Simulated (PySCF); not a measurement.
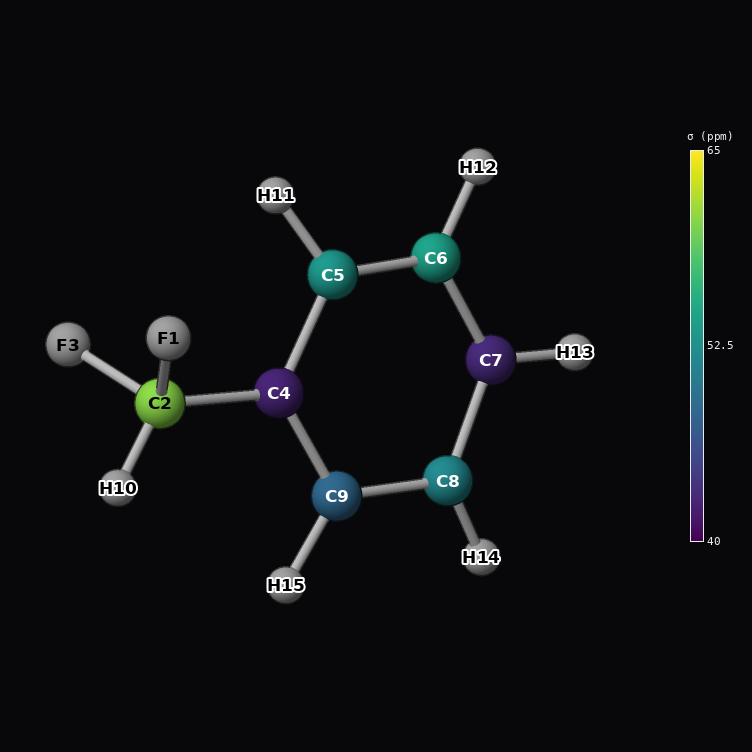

Atoms are coloured by their isotropic NMR shieldings (C only, the others grey). Geometry: a frame of a GFN2-xTB molecular-dynamics simulation, not a minimum. Properties computed with GIAO PBE0/pcSseg-1 NMR shielding, non-relativistic, gas phase (PySCF 2.14.0).

Question: Which C atom is the most shielded (lowest chemical shift)?

Answer: C2 (60.6 ppm).

Question: Which C atom is the least shielded (highest chemical shift)?

Answer: C4 (42.6 ppm).

Question: How wide is the range of C shifts?

Answer: 18.0 ppm.

Give the isotropic NMR shieldings of the C atoms atom by atom.

| atom | σ (ppm) |
| --- | --- |
| C2 | 60.6 |
| C4 | 42.6 |
| C5 | 53.1 |
| C6 | 54.2 |
| C7 | 43.0 |
| C8 | 51.7 |
| C9 | 48.4 |

The PBE0/pcSseg-1 NMR shielding run behind this (15 atoms in its input) took 22 s on one thread of Intel Xeon Platinum 8488C, with a peak memory of 0.83 GiB. The host was shared, so the time is rough.
